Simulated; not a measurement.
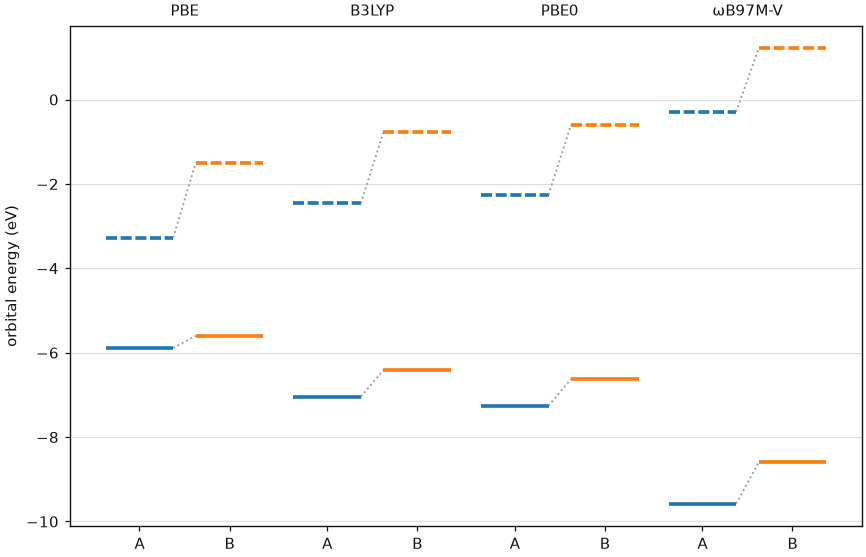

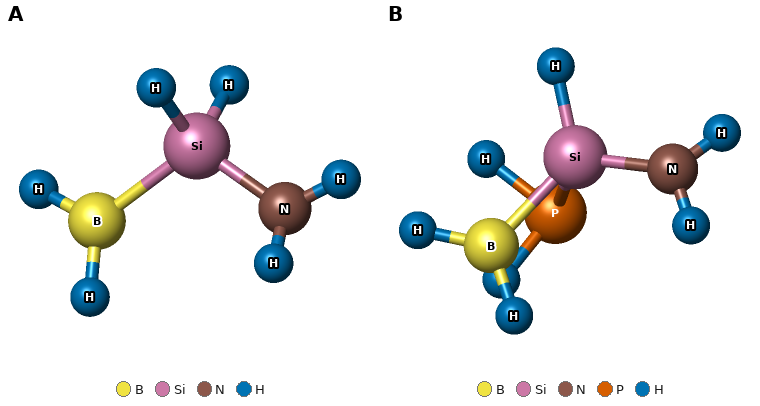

One change: A, BSiNH₆ (SMILES B[SiH2]N), becomes B, BSiPNH₇ (SMILES B[Si@@H](N)P). H on Si is replaced by PH₂. HOMO (solid) and LUMO (dashed) computed in def2-TZVPP at PBE0-D4/def2-TZVP geometries, both minima by their frequencies, gas phase. Empty levels above zero depend strongly on the basis.

**What does the change do to HOMO and LUMO?**

PBE: the HOMO rises by 0.29 eV, the LUMO rises by 1.77 eV, and the separation goes from 2.62 to 4.10 eV. B3LYP: the HOMO rises by 0.63 eV, the LUMO rises by 1.68 eV, and the separation goes from 4.58 to 5.64 eV. PBE0: the HOMO rises by 0.63 eV, the LUMO rises by 1.66 eV, and the separation goes from 5.01 to 6.03 eV. ωB97M-V: the HOMO rises by 0.98 eV, the LUMO rises by 1.50 eV, and the separation goes from 9.29 to 9.81 eV.

**Do the functionals agree on the effect?**

They agree on the direction for both levels; the HOMO shift lies between 0.29 and 0.98 eV and the LUMO shift between 1.50 and 1.77 eV, while the separations themselves differ by up to 6.7 eV between functionals.
